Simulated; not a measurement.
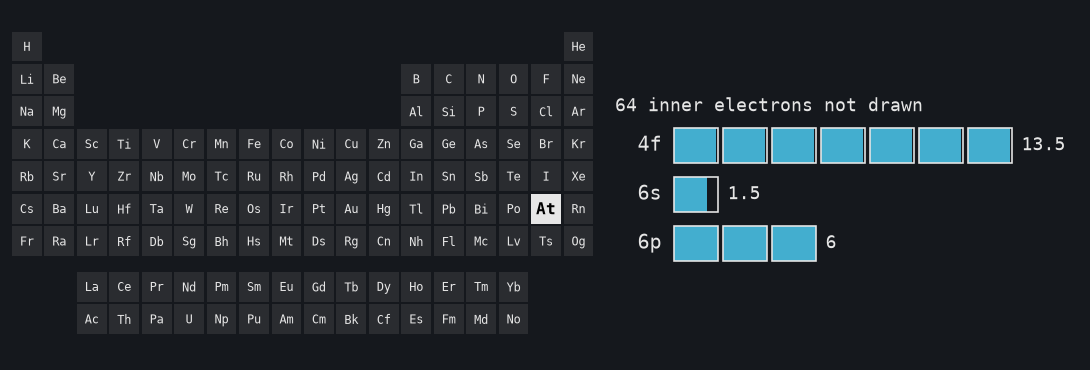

Figure 1. Left, the place of astatine in the periodic table; right, the outer shells as the input fills them: a box for each of the 2l + 1 orbitals, shaded by the share of the shell that is filled, with the electron count at the right.

Atomic calculation, with input and output: At

The neutral astatine atom in the configuration [Xe] 4f13.5 5d10 6s1.5 6p6 (4f: 7 up, 6.5 down, 6s: 1 up, 0.5 down). Computed at this level: scalar-relativistic Kohn-Sham, PBEsol, spin-polarised, spherical densities, finite nucleus (the in-house radial solver).

**Input**
```
Z 85
configuration [Xe] 4f13.5 5d10 6s1.5 6p6
relativity scalar-relativistic
functional pbe_sol,pbe_sol
spin polarised
nucleus finite rms 5.5391 fm
c 137.035999084
```

Energies in input and log are in hartree, lengths in bohr (the nuclear radius in fm).

Hardware: 1 CPU thread, shared host.

**Log**
```
1s      1   1.0000       -3521.95109846
2s      1   1.0000        -638.97432809
2p      1   3.0000        -543.83558220
3s      1   1.0000        -156.31520302
3p      1   3.0000        -129.30972500
3d      1   5.0000        -102.94271580
4s      1   1.0000         -37.13901924
4p      1   3.0000         -28.27330153
4d      1   5.0000         -18.38915613
4f      1   7.0000          -7.58711226
5s      1   1.0000          -7.08400932
5p      1   3.0000          -4.49505182
5d      1   5.0000          -1.60974811
6s      1   1.0000          -0.77653707
6p      1   3.0000          -0.28101476
1s      2   1.0000       -3521.95026092
2s      2   1.0000        -638.97304239
2p      2   3.0000        -543.83442876
3s      2   1.0000        -156.29737723
3p      2   3.0000        -129.29134680
3d      2   5.0000        -102.92836594
4s      2   1.0000         -37.11125918
4p      2   3.0000         -28.24684588
4d      2   5.0000         -18.36332943
4f      2   6.5000          -7.55991010
5s      2   1.0000          -7.07405293
5p      2   3.0000          -4.48698873
5d      2   5.0000          -1.60114440
6s      2   0.5000          -0.76214597
6p      2   3.0000          -0.27117550
Etot -22850.228241895784
Ekin 26084.572714112455
Encl -57216.59655324282
Eh 8686.226638812284
Exc -404.4310415776982
err 7.655847334148524e-09
it 14
```

**Orbitals**

| orbital | occupation | energy (eV) | ⟨r⟩ (bohr) | outer maximum (bohr) |
| --- | --- | --- | --- | --- |
| 1s up | 1 | −95837.2 | 0.01529 | 0.00931 |
| 1s down | 1 | −95837.1 | 0.01529 | 0.00931 |
| 2s up | 1 | −17387.4 | 0.06433 | 0.0543 |
| 2s down | 1 | −17387.3 | 0.06433 | 0.0543 |
| 2p up | 3 | −14798.5 | 0.05884 | 0.0456 |
| 2p down | 3 | −14798.5 | 0.05884 | 0.0456 |
| 3s up | 1 | −4253.6 | 0.1660 | 0.153 |
| 3s down | 1 | −4253.1 | 0.1660 | 0.153 |
| 3p up | 3 | −3518.7 | 0.1685 | 0.154 |
| 3p down | 3 | −3518.2 | 0.1685 | 0.154 |
| 3d up | 5 | −2801.2 | 0.1529 | 0.126 |
| 3d down | 5 | −2800.8 | 0.1528 | 0.126 |
| 4s up | 1 | −1010.6 | 0.3630 | 0.343 |
| 4s down | 1 | −1009.8 | 0.3630 | 0.343 |
| 4p up | 3 | −769.356 | 0.3879 | 0.363 |
| 4p down | 3 | −768.636 | 0.3879 | 0.363 |
| 4d up | 5 | −500.394 | 0.4053 | 0.368 |
| 4d down | 5 | −499.692 | 0.4054 | 0.368 |
| 4f up | 7 | −206.456 | 0.4147 | 0.326 |
| 4f down | 6.5 | −205.716 | 0.4149 | 0.326 |
| 5s up | 1 | −192.766 | 0.7835 | 0.733 |
| 5s down | 1 | −192.495 | 0.7838 | 0.733 |
| 5p up | 3 | −122.317 | 0.8869 | 0.814 |
| 5p down | 3 | −122.097 | 0.8870 | 0.815 |
| 5d up | 5 | −43.803 | 1.102 | 0.954 |
| 5d down | 5 | −43.569 | 1.101 | 0.954 |
| 6s up | 1 | −21.131 | 1.906 | 1.68 |
| 6s down | 0.5 | −20.739 | 1.912 | 1.68 |
| 6p up | 3 | −7.647 | 2.519 | 2.11 |
| 6p down | 3 | −7.379 | 2.543 | 2.12 |

**Slater integrals of the outer shells (hartree)**

```csv
integral,value
"F0(6p,6p)",0.3588
"F2(6p,6p)",0.1923
"F0(6p,6s)",0.4023
"G1(6p,6s)",0.2427
"F0(6p,5d)",0.4472
"F2(6p,5d)",0.1362
"G1(6p,5d)",0.0455
"G3(6p,5d)",0.0403
"F0(6s,6s)",0.4725
"F0(6s,5d)",0.5615
"G2(6s,5d)",0.1054
"F0(5d,5d)",0.8179
"F2(5d,5d)",0.4311
"F4(5d,5d)",0.2905
```

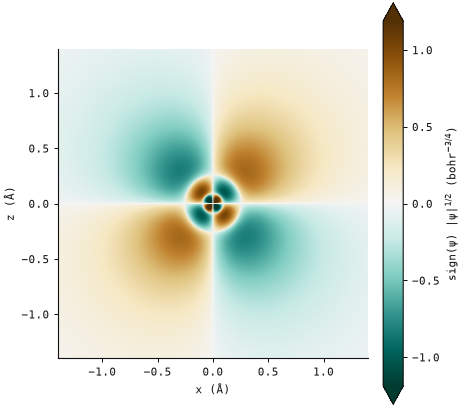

Figure 2. The 5d(xz) orbital of down spin. In the xz plane through the nucleus, the colour gives the signed square root of ψ. (1 bohr = 0.529 Å.) The radial function comes from the spherical calculation and is multiplied by a real spherical harmonic; the overall sign is chosen so that the largest lobe of P(r) is positive; at the scalar-relativistic level it is the large component. It has the nodal planes xy and yz and 2 radial nodes, at r = 0.174 and 0.488 bohr. The outermost maximum of P² lies at 0.954 bohr, ⟨r⟩ = 1.10 bohr, 90 % of the charge lies within 1.63 bohr, and the eigenvalue is −43.6 eV, with 5 electrons in the shell for this spin.

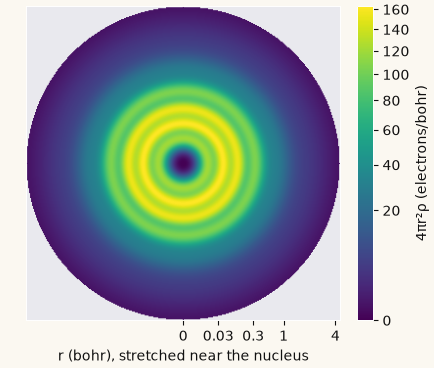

Figure 3. The radial density 4πr²ρ as a disc about the nucleus, with the radius drawn as r to the power 0.3. There are 4 maxima, at r = 0.00997, 0.0474, 0.131 and 0.331 bohr, parted by minima at 0.0195, 0.0837 and 0.237 bohr, inside which lie 1.9, 10.9 and 30.1 electrons. The configuration has 6 principal shells, so not every shell has a maximum of its own.

**Key numbers**

- outcome: converged
- total energy: −22850.2282 hartree
- kinetic energy: 26084.5727 hartree
- electron–nucleus energy: −57216.5966 hartree
- Hartree energy: 8686.2266 hartree
- exchange–correlation energy: −404.431042 hartree
- radius at density 0.001 e/bohr³: 4.62 bohr
- SCF iterations: 14

Time and hardware: the run behind this took 0.27 s (wall time) on one thread (processor not recorded).
